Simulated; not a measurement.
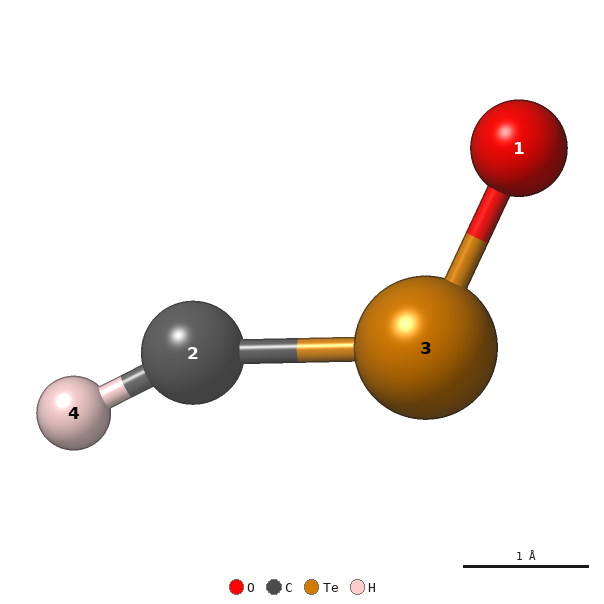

Orthographic view. Atoms fade into the background with distance from the viewer. Charge +1, singlet. The geometry was computed by an optimisation with PBE0-D4/def2-TZVP. No frequency run is at hand to confirm it as a minimum.

Give the geometry as a Z-matrix, atoms in numerical order, with these reference atoms: 2 to 1; 3 to 1, 2; 4 to 2, 3, 1.

```
O  
C    1   3.138
Te   1   1.770   2    33.2
H    2   1.093   3   154.9   1   180.0
```

Timing: the PBE0-D4/def2-TZVP run behind this (4 atoms in its input) needed 27 s (wall time) on 2 threads of Arm Neoverse N1. The host was shared with other jobs. The program was a development build.
